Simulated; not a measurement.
**Geometry relaxation of CH5NSi (charge +1)**

The run: geometry relaxation of CH5NSi, charge +1, multiplicity 2. Method and program: HF/STO-3G, UHF.

The geometry was optimised with HF/STO-3G. Figures and captions count atoms from 1; the log counts them from 0 in places.

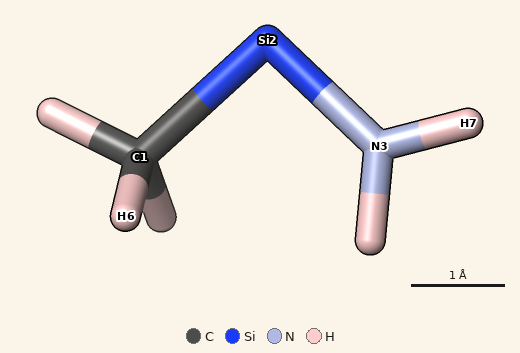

Fig. 1: The input geometry (stick view, seen at a tilt; atoms are numbered from 1 in the order of the input). Bond lengths as drawn: C–H 1.08 Å, C–Si 1.90 Å, H–N 1.02 Å and N–Si 1.69 Å.

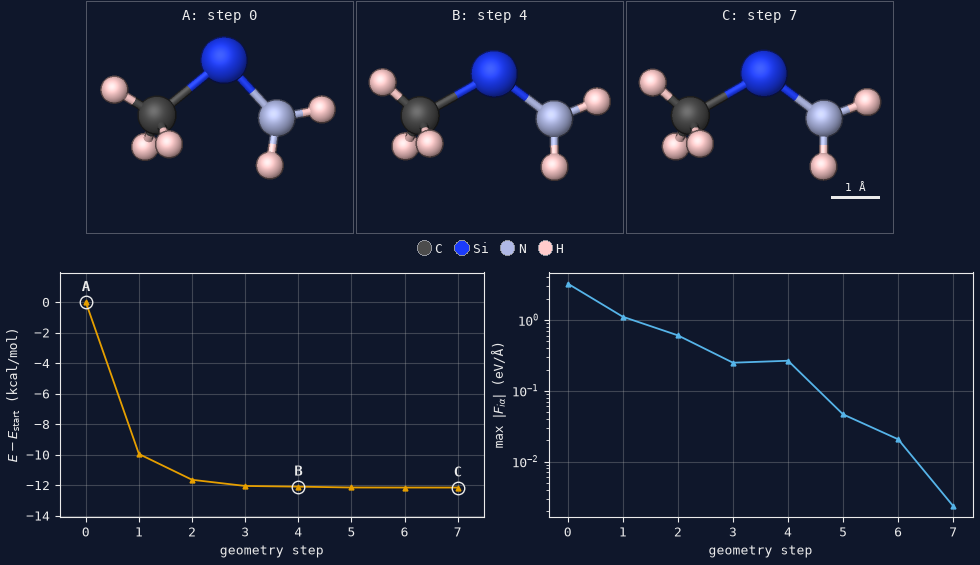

Fig. 2: Frames of the relaxation (ball-and-stick view, seen at a tilt) above the curves, on which the letters mark them (the first geometry is step 0 here and step 1 in the log).

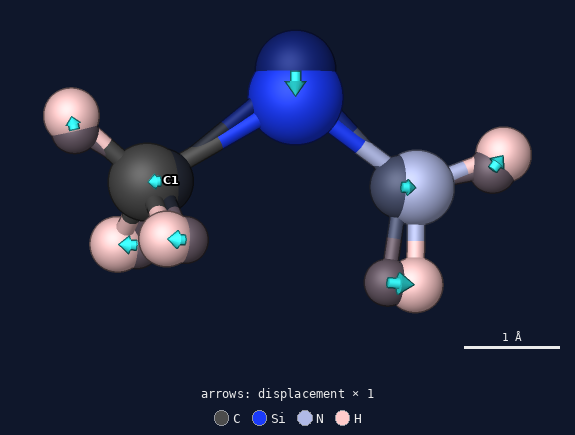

Fig. 3: Start (faint) and end (solid) with the displacements as teal arrows, at true length (ball-and-stick view, seen at a tilt). The two geometries are laid on each other by the best rigid fit. The energy falls by 12.1 kcal/mol in 7 geometry steps. Largest force component: 3.3 eV/Å at the start, 0.0023 eV/Å at the end. H8 moves most after the best rigid fit: 0.30 Å. By element the largest moves are H 0.30 Å, Si 0.28 Å, N 0.16 Å, C 0.15 Å. Among the contacts that change: Si2–N3 1.688 → 1.632 Å, C1–Si2 1.899 → 1.869 Å. Among the angles that change: C1–Si2–N3 95.4° → 115.7°, Si2–N3–H8 127.4° → 124.3°, Si2–C1–H4 111.6° → 109.0°. (Atoms are counted from 1 in the order of the input.)

These pictures come from the run below.

## Input file
```yaml
crystal:
  periodic: [false, false, false]
  atoms:
    - symbol: C
      position_ang: [-0.603384, 0.800638, -0.593638]
    - symbol: Si
      position_ang: [1.145311, 0.581790, 0.114471]
    - symbol: "N"
      position_ang: [0.874077, -0.964248, 0.734647]
    - symbol: H
      position_ang: [-0.836418, 0.036052, -1.325858]
    - symbol: H
      position_ang: [-0.731008, 1.758315, -1.081447]
    - symbol: H
      position_ang: [-1.358884, 0.733954, 0.180846]
    - symbol: H
      position_ang: [1.587901, -1.495257, 1.227720]
    - symbol: H
      position_ang: [0.014505, -1.508145, 0.687459]
basis:
  gaussian: {orbitals: STO-3G}
magnetization: {spin_polarized: true, initial_magnetization: 1}
hamiltonian: {xc: hf}
total_charge: 1
relax: {}
```

Launched with:
```bash
dft run molecule.yaml --threads 1 --pin off --max-ram 3480MiB --events-out events.jsonl --progress --plain --runs-dir runs
```

## The program's output
```
The last accepted step is kept in runs//last_step.txt (removed where the run ends without a failure and the disk answers)
Functional definition: HF
  name "HF"
  exchange = exact_x
  correlation = 0
329 factors; integrals over basis functions are off by at most 1.3e-5 eV
mean field evaluation 1: about -10322.8196 eV, gradient 1.9e1 eV
mean field evaluation 2: about -10322.8771 eV, gradient 1.9e1 eV
mean field evaluation 4: about -10325.4837 eV, gradient 1.5e0 eV
mean field evaluation 8: about -10325.5336 eV, gradient 1.3e-1 eV
mean field evaluation 16: about -10324.4312 eV, gradient 2.6e-1 eV
mean field -10325.53391924 eV, -379.4563726338 hartree, gradient 4.5e-5 eV, S^2 0.780672; 0 other end points of the search recorded, 0 dependent functions left out
the calculation of the forces begins
reference -10325.53391924 eV, -379.4563726338 hartree; 16, 15 occupied and 8, 9 virtual orbitals, 329 factors
relax step   1: F+E_penalty+E_count = -10325.53391924 eV  Δ(F+E_penalty+E_count) = +0.000e0 eV  max|allowed force component| = 3.273e0 eV/Å  Δτ_max = 0.0000 Å  (49 SCF iters, accepted)
these checks for a lower state are left out or cut short: starts, cluster_reference, orbital_swaps, neighbouring_geometries, increment
329 factors; integrals over basis functions are off by at most 1.3e-5 eV
mean field -10325.96544706 eV, -379.4722309888 hartree, gradient 5.6e-5 eV, S^2 0.768296; 0 other end points of the search recorded, 0 dependent functions left out
the calculation of the forces begins
reference -10325.96544706 eV, -379.4722309888 hartree; 16, 15 occupied and 8, 9 virtual orbitals, 329 factors
relax step   2: F+E_penalty+E_count = -10325.96544706 eV  Δ(F+E_penalty+E_count) = -4.315e-1 eV  max|allowed force component| = 1.113e0 eV/Å  Δτ_max = 0.1946 Å  (35 SCF iters, accepted)
these checks for a lower state are left out or cut short: starts, cluster_reference, orbital_swaps, neighbouring_geometries, increment
329 factors; integrals over basis functions are off by at most 1.3e-5 eV
mean field evaluation 32: about -10325.9918 eV, gradient 3.2e-2 eV
mean field -10326.03869249 eV, -379.4749227084 hartree, gradient 5.5e-5 eV, S^2 0.767393; 0 other end points of the search recorded, 0 dependent functions left out
the calculation of the forces begins
reference -10326.03869249 eV, -379.4749227084 hartree; 16, 15 occupied and 8, 9 virtual orbitals, 329 factors
relax step   3: F+E_penalty+E_count = -10326.03869249 eV  Δ(F+E_penalty+E_count) = -7.325e-2 eV  max|allowed force component| = 6.072e-1 eV/Å  Δτ_max = 0.0771 Å  (38 SCF iters, accepted)
these checks for a lower state are left out or cut short: starts, cluster_reference, orbital_swaps, neighbouring_geometries, increment
329 factors; integrals over basis functions are off by at most 1.4e-5 eV
mean field -10326.05623279 eV, -379.4755673029 hartree, gradient 5.4e-5 eV, S^2 0.765621; 0 other end points of the search recorded, 0 dependent functions left out
the calculation of the forces begins
reference -10326.05623279 eV, -379.4755673029 hartree; 16, 15 occupied and 8, 9 virtual orbitals, 329 factors
relax step   4: F+E_penalty+E_count = -10326.05623279 eV  Δ(F+E_penalty+E_count) = -1.754e-2 eV  max|allowed force component| = 2.495e-1 eV/Å  Δτ_max = 0.0927 Å  (37 SCF iters, accepted)
these checks for a lower state are left out or cut short: starts, cluster_reference, orbital_swaps, neighbouring_geometries, increment
329 factors; integrals over basis functions are off by at most 1.5e-5 eV
mean field -10326.05820597 eV, -379.4756398158 hartree, gradient 5.5e-5 eV, S^2 0.766282; 0 other end points of the search recorded, 0 dependent functions left out
the calculation of the forces begins
reference -10326.05820597 eV, -379.4756398158 hartree; 16, 15 occupied and 8, 9 virtual orbitals, 329 factors
relax step   5: F+E_penalty+E_count = -10326.05820597 eV  Δ(F+E_penalty+E_count) = -1.973e-3 eV  max|allowed force component| = 2.659e-1 eV/Å  Δτ_max = 0.0262 Å  (31 SCF iters, accepted)
these checks for a lower state are left out or cut short: starts, cluster_reference, orbital_swaps, neighbouring_geometries, increment
329 factors; integrals over basis functions are off by at most 1.4e-5 eV
mean field -10326.06061991 eV, -379.4757285263 hartree, gradient 5.2e-5 eV, S^2 0.766016; 0 other end points of the search recorded, 0 dependent functions left out
the calculation of the forces begins
reference -10326.06061991 eV, -379.4757285263 hartree; 16, 15 occupied and 8, 9 virtual orbitals, 329 factors
relax step   6: F+E_penalty+E_count = -10326.06061991 eV  Δ(F+E_penalty+E_count) = -2.414e-3 eV  max|allowed force component| = 4.640e-2 eV/Å  Δτ_max = 0.0171 Å  (29 SCF iters, accepted)
these checks for a lower state are left out or cut short: starts, cluster_reference, orbital_swaps, neighbouring_geometries, increment
329 factors; integrals over basis functions are off by at most 1.4e-5 eV
mean field -10326.06076520 eV, -379.4757338656 hartree, gradient 5.3e-5 eV, S^2 0.766029; 0 other end points of the search recorded, 0 dependent functions left out
the calculation of the forces begins
reference -10326.06076520 eV, -379.4757338656 hartree; 16, 15 occupied and 8, 9 virtual orbitals, 329 factors
relax step   7: F+E_penalty+E_count = -10326.06076520 eV  Δ(F+E_penalty+E_count) = -1.453e-4 eV  max|allowed force component| = 2.063e-2 eV/Å  Δτ_max = 0.0065 Å  (31 SCF iters, accepted)
these checks for a lower state are left out or cut short: starts, cluster_reference, orbital_swaps, neighbouring_geometries, increment
329 factors; integrals over basis functions are off by at most 1.4e-5 eV
mean field -10326.06078751 eV, -379.4757346855 hartree, gradient 5.3e-5 eV, S^2 0.766038; 0 other end points of the search recorded, 0 dependent functions left out
the calculation of the forces begins
reference -10326.06078751 eV, -379.4757346855 hartree; 16, 15 occupied and 8, 9 virtual orbitals, 329 factors
relax step   8: F+E_penalty+E_count = -10326.06078751 eV  Δ(F+E_penalty+E_count) = -2.231e-5 eV  max|allowed force component| = 2.345e-3 eV/Å  Δτ_max = 0.0023 Å  (32 SCF iters, accepted)
329 factors; integrals over basis functions are off by at most 1.4e-5 eV
mean field evaluation 64: about -10326.0138 eV, gradient 5.1e-5 eV
mean field -10326.06078751 eV, -379.4757346855 hartree, gradient 5.3e-5 eV, S^2 0.766038; 1 other end points of the search recorded, 0 dependent functions left out
the calculation of the forces begins
reference -10326.06078751 eV, -379.4757346855 hartree; 16, 15 occupied and 8, 9 virtual orbitals, 329 factors
Total energy: -10326.06078751 eV, -379.4757346855 hartree
Atom 0 at    -0.694638     0.888807    -0.665846 Å, force    -0.001269    -0.001442     0.000106 eV/Å
Atom 1 at     0.927924     0.401353     0.123184 Å, force    -0.000587    -0.001156    -0.000427 eV/Å
Atom 2 at     0.962116    -1.076137     0.816560 Å, force     0.000381     0.002345     0.000656 eV/Å
Atom 3 at    -0.941063     0.167751    -1.440422 Å, force     0.000782     0.000481     0.000660 eV/Å
Atom 4 at    -0.635306     1.877797    -1.104072 Å, force    -0.000318     0.000735    -0.000098 eV/Å
Atom 5 at    -1.472927     0.878812     0.092305 Å, force     0.001417     0.000276    -0.000292 eV/Å
Atom 6 at     1.777145    -1.474704     1.283770 Å, force     0.000400    -0.000527     0.000216 eV/Å
Atom 7 at     0.168849    -1.720579     0.838721 Å, force    -0.000806    -0.000711    -0.000821 eV/Å
Dipole moment:     0.329770    -0.000443     0.115140 e Å
```

## Trajectory as extended XYZ (Å, eV, eV/Å), 8 frames, from step=1 to step=8
```
8
Properties=species:S:1:pos:R:3:forces:R:3 step=1 energy=-10325.53392
C    -0.6034    0.8006   -0.5936   -0.2926   1.7012  -0.8866
Si    1.1453    0.5818    0.1145   -2.6883  -3.2730   0.5785
N     0.8741   -0.9642    0.7346    2.2755   1.7256  -0.0076
H    -0.8364    0.0361   -1.3259    0.5561  -0.2963  -0.0455
H    -0.7310    1.7583   -1.0814   -0.0169   0.1293  -0.0658
H    -1.3589    0.7340    0.1808    0.3598  -0.0356   0.5164
H     1.5879   -1.4953    1.2277    0.1825  -0.2410   0.1749
H     0.0145   -1.5081    0.6875   -0.3761   0.2898  -0.2644
8
Properties=species:S:1:pos:R:3:forces:R:3 step=2 energy=-10325.96545
C    -0.6744    0.9062   -0.6670    0.4636  -0.6780   0.4742
Si    0.9921    0.4618    0.1166   -0.3354  -1.0265   0.3577
N     0.9417   -1.0573    0.8010    0.1090   1.1128  -0.4759
H    -0.8466    0.1078   -1.3871   -0.3009   0.1946  -0.0481
H    -0.7580    1.8745   -1.1445    0.2962   0.0492   0.0800
H    -1.3819    0.8226    0.1564   -0.2244   0.0929  -0.2670
H     1.7135   -1.5243    1.2848   -0.0714   0.1923  -0.1138
H     0.1056   -1.6482    0.7838    0.0633   0.0627  -0.0071
8
Properties=species:S:1:pos:R:3:forces:R:3 step=3 energy=-10326.03869
C    -0.6848    0.8912   -0.6637    0.2193  -0.2054   0.1709
Si    0.9696    0.4375    0.1201   -0.3156  -0.6072   0.1711
N     0.9556   -1.0616    0.8080    0.0408   0.5816  -0.2554
H    -0.9029    0.1309   -1.4133   -0.0465   0.1723   0.0270
H    -0.6849    1.8770   -1.1203    0.0589  -0.1390   0.0848
H    -1.4361    0.8429    0.1242    0.0172   0.0869  -0.1569
H     1.7426   -1.5046    1.2857   -0.0235   0.0923  -0.0505
H     0.1330   -1.6702    0.8036    0.0495   0.0185   0.0089
8
Properties=species:S:1:pos:R:3:forces:R:3 step=4 energy=-10326.05623
C    -0.7012    0.8969   -0.6720   -0.0630  -0.1631   0.0531
Si    0.9150    0.3878    0.1239    0.1152   0.0119   0.0357
N     0.9728   -1.0882    0.8263    0.1518   0.2495  -0.0639
H    -0.9548    0.1822   -1.4512    0.0245   0.0152   0.0187
H    -0.6323    1.8868   -1.1065    0.0542   0.0107   0.0138
H    -1.4858    0.8916    0.0808    0.0339   0.0031  -0.0071
H     1.7936   -1.4823    1.2934   -0.1253   0.0985  -0.0891
H     0.1849   -1.7316    0.8496   -0.1914  -0.2259   0.0387
8
Properties=species:S:1:pos:R:3:forces:R:3 step=5 energy=-10326.05821
C    -0.6993    0.8920   -0.6689    0.2659   0.1525   0.0241
Si    0.9237    0.3943    0.1261   -0.1773   0.0196  -0.0735
N     0.9567   -1.0839    0.8183    0.1562   0.0916   0.0129
H    -0.9434    0.1750   -1.4438   -0.0505  -0.0934  -0.0855
H    -0.6314    1.8830   -1.1059   -0.0069  -0.0768   0.0337
H    -1.4751    0.8867    0.0877   -0.1087  -0.0152   0.0796
H     1.7845   -1.4618    1.2799   -0.0291  -0.0842   0.0299
H     0.1763   -1.7422    0.8507   -0.0496   0.0058  -0.0212
8
Properties=species:S:1:pos:R:3:forces:R:3 step=6 energy=-10326.06062
C    -0.6964    0.8909   -0.6673    0.0079  -0.0315   0.0161
Si    0.9242    0.3983    0.1231    0.0061  -0.0131   0.0094
N     0.9617   -1.0793    0.8178    0.0341   0.0464  -0.0084
H    -0.9429    0.1701   -1.4425   -0.0080   0.0145   0.0079
H    -0.6329    1.8801   -1.1045   -0.0052  -0.0011  -0.0014
H    -1.4746    0.8822    0.0912    0.0016   0.0021  -0.0177
H     1.7807   -1.4712    1.2843   -0.0257  -0.0101  -0.0057
H     0.1722   -1.7279    0.8421   -0.0106  -0.0071  -0.0002
8
Properties=species:S:1:pos:R:3:forces:R:3 step=7 energy=-10326.06077
C    -0.6947    0.8896   -0.6663   -0.0193  -0.0206   0.0039
Si    0.9272    0.4006    0.1235    0.0011  -0.0059   0.0028
N     0.9621   -1.0768    0.8177    0.0066   0.0148  -0.0094
H    -0.9417    0.1686   -1.4411    0.0054   0.0067   0.0078
H    -0.6354    1.8785   -1.1045    0.0067   0.0049   0.0002
H    -1.4735    0.8797    0.0917    0.0093   0.0008  -0.0061
H     1.7784   -1.4746    1.2835   -0.0080   0.0002  -0.0001
H     0.1697   -1.7224    0.8397   -0.0018  -0.0010   0.0010
8
Properties=species:S:1:pos:R:3:forces:R:3 step=8 energy=-10326.06079
C    -0.6946    0.8888   -0.6658   -0.0013  -0.0014   0.0001
Si    0.9279    0.4014    0.1232   -0.0006  -0.0012  -0.0004
N     0.9621   -1.0761    0.8166    0.0004   0.0023   0.0007
H    -0.9411    0.1678   -1.4404    0.0008   0.0005   0.0007
H    -0.6353    1.8778   -1.1041   -0.0003   0.0007  -0.0001
H    -1.4729    0.8788    0.0923    0.0014   0.0003  -0.0003
H     1.7771   -1.4747    1.2838    0.0004  -0.0005   0.0002
H     0.1688   -1.7206    0.8387   -0.0008  -0.0007  -0.0008
```

## Results in brief

```tsv
quantity	value
outcome	converged
total energy	−379.475735 hartree
basis functions	24
largest force	0.002 eV/Å
⟨S²⟩	0.766
SCF solution under orbital rotations	stable
hardware	1 thread of Arm Neoverse V2, 24 GiB of memory available, shared host
wall time	3.9 s
peak memory	0.1 GiB
```
